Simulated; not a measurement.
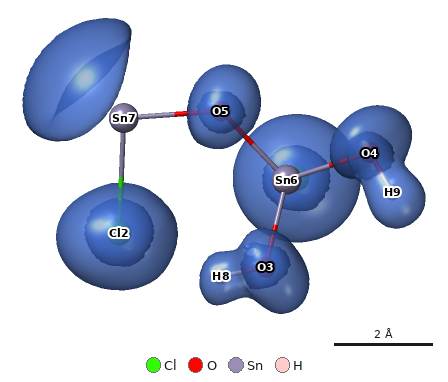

Cl₂H₂O₃Sn₂ (SMILES [OH][Sn]([OH])([Cl])[O][Sn][Cl]). Isosurface of the ELF at 0.75 (blue), seen across its widest extent. Only the valence region is drawn (cores and ρ < 0.01 e/Å³ removed).

Geometry: PBE-D3(BJ)/def2-SVP; core potentials replace the inner electrons of Sn.

These are results of an electronic-structure code, isolated molecule in a Gaussian basis; Kohn-Sham density functional theory, functional PBE0, not measurements.

```csv
atom,x (Å),y (Å),z (Å)
Cl,0.5102,1.9066,0.0473
Cl,-0.2704,-1.5775,-2.3485
O,1.6578,-1.5361,0.3023
O,0.5288,-0.1795,2.9567
O,-1.5952,-0.8222,0.6523
Sn,0.2960,-0.2534,0.9820
Sn,-2.3689,-1.5451,-1.0513
H,1.4126,-1.7033,-0.6367
H,1.4409,-0.4738,3.1563
```

Q: What do the ELF domains correspond to?

A: The ELF exceeds this value in one lobe on Sn, pointing away from the bonds (lone pairs), two regions wrapped around Cl (the valence shell of each), one region wrapped around O (its valence shell) and two joined regions spread over several atoms (H, O), in which their bonds and any lone pairs are merged.

Values along some short contacts:
Sn–O (1.99 Å): the ELF peaks at about 0.85 in the valence shell of O, 0.6 Å from its nucleus, and drops to about 0.15 between the two atoms. Sn–Cl (2.36 Å): the ELF peaks at about 0.85 in the valence shell of Cl, 0.9 Å from its nucleus, and drops to about 0.15 between the two atoms.

Cost: the run behind this (9 atoms in its input) took 29 s (wall time) on 2 threads of Intel Xeon at 2.5 GHz (Skylake/Cascade Lake). Command: `dft run input.yaml --threads 2 --pin off --max-ram 4350MiB --events-out events.jsonl --progress --plain --runs-dir runs`. The host was shared, and the program was a development build.
